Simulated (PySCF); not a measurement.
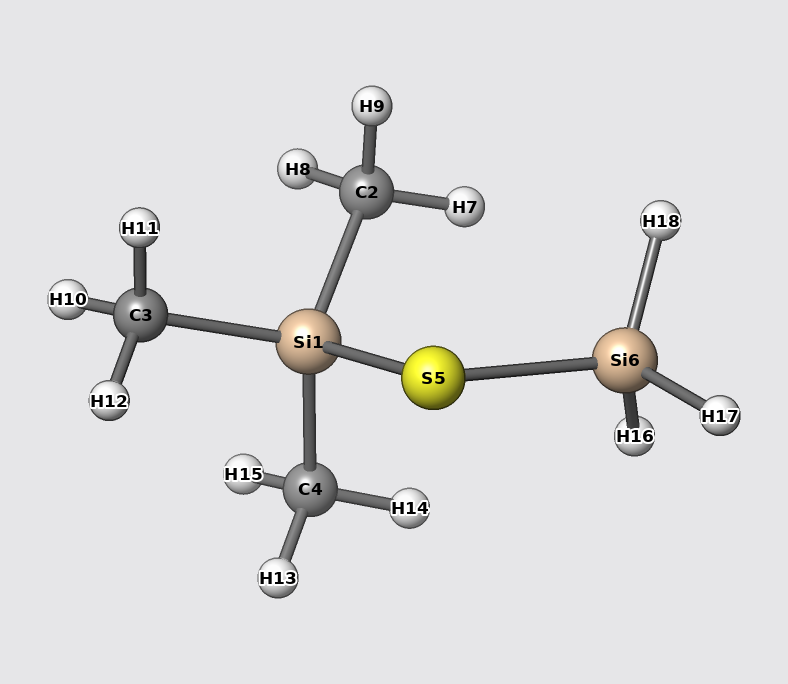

The computed structure is the end point of a PBE0-D3(BJ)/def2-SVP optimisation. No frequency run is at hand to confirm it as a minimum. Level of theory: delta-SCF UKS SCAN, pcX-2 on the ionised atom (unc-x2c-TZVPall on a metal), pcseg-1 elsewhere, spin-free X2C (PySCF 2.14.0).

Give the core-electron binding energies (to vacuum; p and d levels without spin–orbit splitting) of Si1 1s, Si1 2p, C2 1s, S5 1s, S5 2p, Si6 1s, Si6 2p.

| atom | level | binding energy (eV) |
| --- | --- | --- |
| Si1 | 1s | 1846.3 |
| Si1 | 2p | 106.6 |
| C2 | 1s | 290.1 |
| S5 | 1s | 2476.0 |
| S5 | 2p | 168.6 |
| Si6 | 1s | 1846.8 |
| Si6 | 2p | 107.2 |

Run time: the PySCF run behind this (18 atoms in its input) needed 71 s of wall time on one thread of Arm Neoverse V1, with a peak memory of 0.81 GiB. The host was shared with other jobs, which can slow a run.
